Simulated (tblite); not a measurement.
## Geometry relaxation of CrSCl₄

CrSCl₄, SMILES [S]=[Cr]([Cl])([Cl])([Cl])[Cl], computed with GFN2-xTB geometry optimisation, gas phase (tblite 0.8.0).

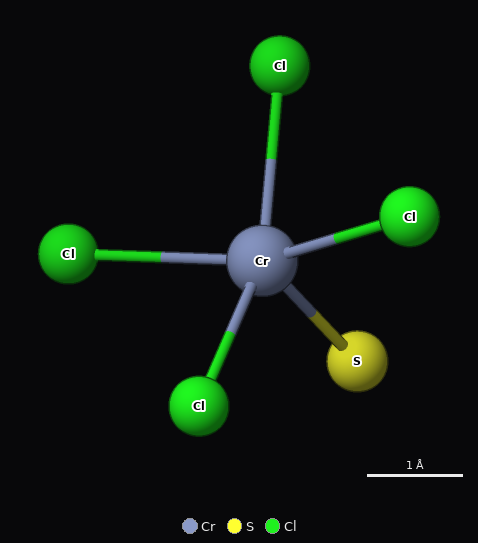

Fig. 1: The input geometry (ball-and-stick view, seen at a tilt). Sticks mark near contacts. Bond lengths as drawn: Cl–Cr 2.16 to 2.17 Å and Cr–S 2.07 Å.

## Key numbers

| quantity | value |
| --- | --- |
| outcome | converged |
| total energy | −643.3493 eV |
| hardware | 1 CPU thread, shared host |
| peak memory | 0.17 GiB |

## The input
```
{"job": {"xc": "GFN2-xTB", "basis": "xTB", "kind": "relax"}, "charge": 0, "multiplicity": 1}
Cr     0.008400    -0.002800    -0.016100
S     -0.004000    -0.003200     2.051800
Cl     2.110900     0.008900    -0.516900
Cl    -0.014600     2.114600    -0.509700
Cl    -2.101800    -0.012200    -0.512100
Cl     0.004200    -2.103400    -0.518600
```

The first line tells a small driver script what to run in tblite; the rest is the geometry in Å.

Launched with:
```bash
OMP_NUM_THREADS=1 python <driver script> task.json out
```

## Log
```
step      E/eV     max force
  0    -643.34690    0.206
  1    -643.34801    0.097
  2    -643.34865    0.067
  3    -643.34883    0.072
  4    -643.34910    0.057
  5    -643.34918    0.037
  6    -643.34923    0.023
  7    -643.34927    0.022
  8    -643.34928    0.010
  9    -643.34929    0.003
 10    -643.34929    0.003
```

## Trajectory as extended XYZ (Å, eV, eV/Å), 11 frames, from step=0 to step=10
```
6
Properties=species:S:1:pos:R:3:forces:R:3 step=0 energy=-643.34690
Cr    0.0084   -0.0028   -0.0161   -0.0510   0.0790  -0.1830
S    -0.0040   -0.0032    2.0518    0.0210   0.0010   0.1950
Cl    2.1109    0.0089   -0.5169   -0.0640   0.0160   0.0030
Cl   -0.0146    2.1146   -0.5097    0.0290  -0.1160   0.0080
Cl   -2.1018   -0.0122   -0.5121    0.0280   0.0260  -0.0120
Cl    0.0042   -2.1034   -0.5186    0.0370  -0.0050  -0.0110
6
Properties=species:S:1:pos:R:3:forces:R:3 step=1 energy=-643.34801
Cr    0.0077   -0.0017   -0.0187   -0.0460   0.0570  -0.0630
S    -0.0037   -0.0032    2.0545    0.0200   0.0000   0.0890
Cl    2.1100    0.0092   -0.5168   -0.0510   0.0140  -0.0010
Cl   -0.0142    2.1129   -0.5096    0.0260  -0.0900   0.0020
Cl   -2.1014   -0.0118   -0.5123    0.0170   0.0220  -0.0150
Cl    0.0047   -2.1034   -0.5187    0.0340  -0.0040  -0.0120
6
Properties=species:S:1:pos:R:3:forces:R:3 step=2 energy=-643.34865
Cr    0.0062    0.0002   -0.0210   -0.0340   0.0200   0.0540
S    -0.0030   -0.0031    2.0576    0.0170   0.0000  -0.0140
Cl    2.1083    0.0096   -0.5169   -0.0330   0.0090  -0.0050
Cl   -0.0133    2.1100   -0.5095    0.0220  -0.0470  -0.0070
Cl   -2.1008   -0.0111   -0.5127    0.0000   0.0150  -0.0180
Cl    0.0058   -2.1035   -0.5191    0.0280   0.0030  -0.0110
6
Properties=species:S:1:pos:R:3:forces:R:3 step=3 energy=-643.34883
Cr    0.0052    0.0010   -0.0208   -0.0270   0.0020   0.0670
S    -0.0026   -0.0031    2.0584    0.0150   0.0000  -0.0260
Cl    2.1073    0.0099   -0.5169   -0.0250   0.0060  -0.0050
Cl   -0.0127    2.1083   -0.5096    0.0190  -0.0260  -0.0090
Cl   -2.1007   -0.0106   -0.5132   -0.0060   0.0110  -0.0170
Cl    0.0066   -2.1035   -0.5194    0.0230   0.0070  -0.0090
6
Properties=species:S:1:pos:R:3:forces:R:3 step=4 energy=-643.34910
Cr    0.0030    0.0024   -0.0192   -0.0110  -0.0300   0.0470
S    -0.0014   -0.0031    2.0592    0.0090  -0.0010  -0.0140
Cl    2.1050    0.0105   -0.5172   -0.0080   0.0010  -0.0040
Cl   -0.0113    2.1051   -0.5100    0.0110   0.0120  -0.0120
Cl   -2.1006   -0.0096   -0.5143   -0.0150   0.0030  -0.0130
Cl    0.0084   -2.1033   -0.5201    0.0130   0.0150  -0.0030
6
Properties=species:S:1:pos:R:3:forces:R:3 step=5 energy=-643.34918
Cr    0.0020    0.0023   -0.0179   -0.0050  -0.0320   0.0170
S    -0.0009   -0.0032    2.0593    0.0070  -0.0010   0.0070
Cl    2.1041    0.0107   -0.5174   -0.0030   0.0000  -0.0030
Cl   -0.0106    2.1042   -0.5103    0.0070   0.0190  -0.0100
Cl   -2.1008   -0.0092   -0.5149   -0.0140   0.0000  -0.0100
Cl    0.0093   -2.1029   -0.5204    0.0080   0.0140  -0.0010
6
Properties=species:S:1:pos:R:3:forces:R:3 step=6 energy=-643.34923
Cr    0.0013    0.0017   -0.0167   -0.0020  -0.0220  -0.0080
S    -0.0004   -0.0032    2.0595    0.0040  -0.0020   0.0220
Cl    2.1035    0.0108   -0.5175    0.0010   0.0000  -0.0010
Cl   -0.0100    2.1040   -0.5107    0.0040   0.0150  -0.0070
Cl   -2.1012   -0.0090   -0.5155   -0.0100   0.0000  -0.0060
Cl    0.0100   -2.1024   -0.5206    0.0040   0.0090   0.0000
6
Properties=species:S:1:pos:R:3:forces:R:3 step=7 energy=-643.34927
Cr    0.0009    0.0009   -0.0161   -0.0010  -0.0090  -0.0150
S     0.0000   -0.0033    2.0600    0.0030  -0.0020   0.0220
Cl    2.1031    0.0109   -0.5176    0.0020   0.0010   0.0000
Cl   -0.0096    2.1042   -0.5111    0.0010   0.0070  -0.0040
Cl   -2.1017   -0.0088   -0.5160   -0.0060   0.0000  -0.0030
Cl    0.0104   -2.1019   -0.5207    0.0000   0.0020   0.0010
6
Properties=species:S:1:pos:R:3:forces:R:3 step=8 energy=-643.34928
Cr    0.0006    0.0002   -0.0160    0.0000   0.0010  -0.0080
S     0.0003   -0.0033    2.0606    0.0020  -0.0020   0.0100
Cl    2.1029    0.0110   -0.5177    0.0030   0.0010   0.0000
Cl   -0.0093    2.1045   -0.5114    0.0000   0.0010  -0.0010
Cl   -2.1021   -0.0087   -0.5163   -0.0030   0.0000  -0.0020
Cl    0.0107   -2.1016   -0.5208   -0.0010  -0.0020   0.0000
6
Properties=species:S:1:pos:R:3:forces:R:3 step=9 energy=-643.34929
Cr    0.0005    0.0001   -0.0161    0.0000   0.0030  -0.0010
S     0.0003   -0.0034    2.0609    0.0010  -0.0010   0.0030
Cl    2.1030    0.0110   -0.5177    0.0030   0.0010   0.0000
Cl   -0.0093    2.1045   -0.5115    0.0000   0.0000  -0.0010
Cl   -2.1022   -0.0087   -0.5164   -0.0020   0.0000  -0.0010
Cl    0.0107   -2.1016   -0.5208   -0.0010  -0.0030   0.0000
6
Properties=species:S:1:pos:R:3:forces:R:3 step=10 energy=-643.34929
Cr    0.0005    0.0002   -0.0162    0.0000   0.0020   0.0020
S     0.0003   -0.0034    2.0610    0.0010  -0.0010   0.0000
Cl    2.1030    0.0111   -0.5177    0.0020   0.0010   0.0000
Cl   -0.0093    2.1045   -0.5115    0.0000   0.0000  -0.0010
Cl   -2.1022   -0.0087   -0.5164   -0.0010   0.0000  -0.0010
Cl    0.0107   -2.1017   -0.5207   -0.0010  -0.0020   0.0000
```

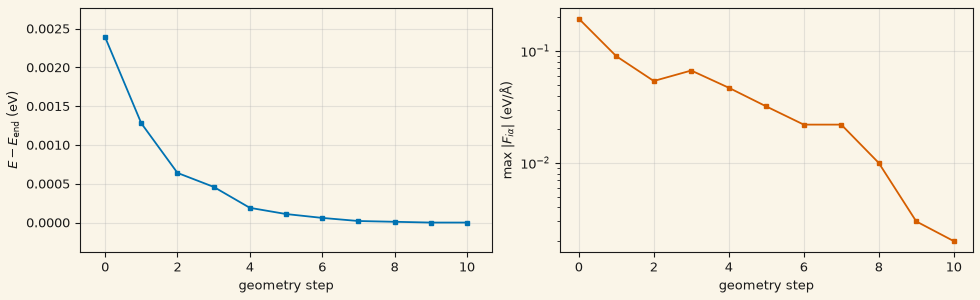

Fig. 2: Progress of the relaxation, step by step (steps are counted from 0). The largest move after the best rigid fit is that of Cl4, 0.012 Å. By element the largest moves are Cl 0.012 Å, S 0.010 Å, Cr 0.008 Å. Distances before and after: Cr1–Cl4 2.174 → 2.162 Å, Cr1–S2 2.068 → 2.077 Å. The energy falls by 0.002 eV in 10 geometry steps. Largest force component: 0.2 eV/Å at the start, 0.002 eV/Å at the end. (Atoms are counted from 1 in the order of the input.)

The GFN2-xTB geometry optimisation behind this (6 atoms in its input) needed 0.08 s of wall time on one thread of AMD EPYC 9R45. The machine was shared with other jobs, which can slow a run.
